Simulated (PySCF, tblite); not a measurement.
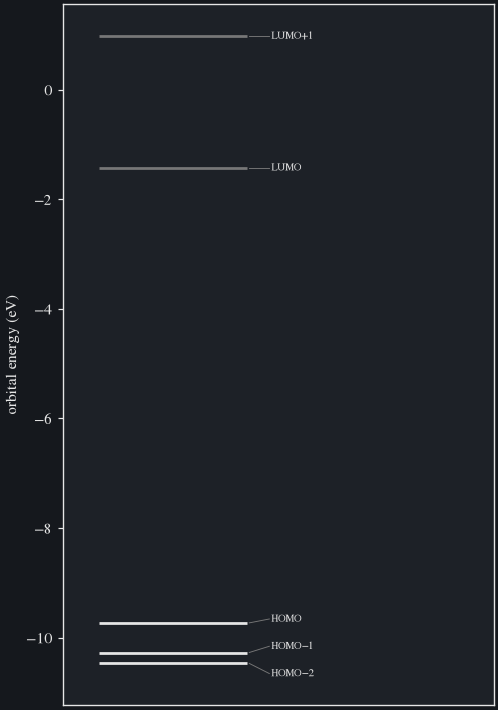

Kohn-Sham orbital energies near the frontier, CAM-B3LYP/def2-SVPD with PySCF, at a GFN2-xTB geometry (a minimum by its frequencies), isolated molecule; empty levels in grey, levels within 0.03 eV side by side.

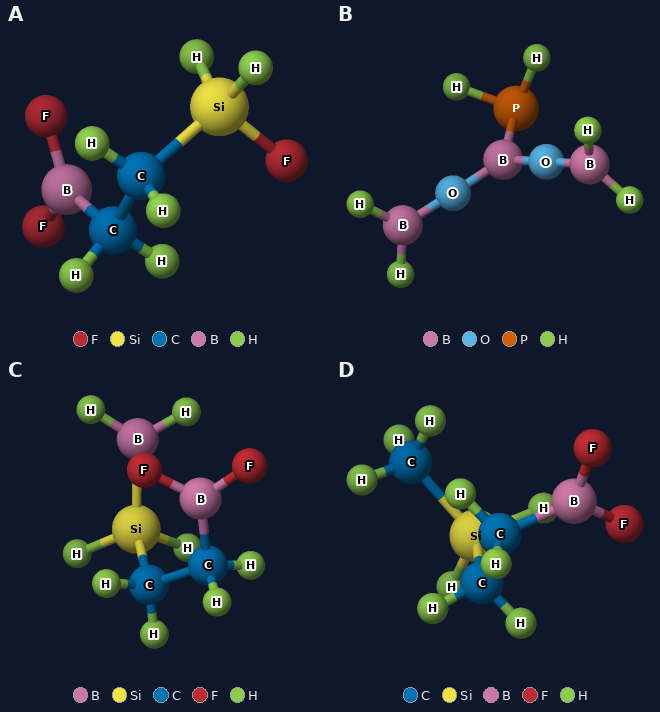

Question: Which molecule has this level scheme? The candidates are drawn in the second picture.

Answer: Structure C, C₂H₈B₂F₂Si, SMILES B[SiH2]CCB(F)F. HOMO −9.73 eV, LUMO −1.43 eV, separation 8.31 eV.

Known limits of this run: the tight-binding geometry is rougher than a DFT one and adds to the error; one conformer of a flexible molecule; empty levels above zero depend strongly on the basis.
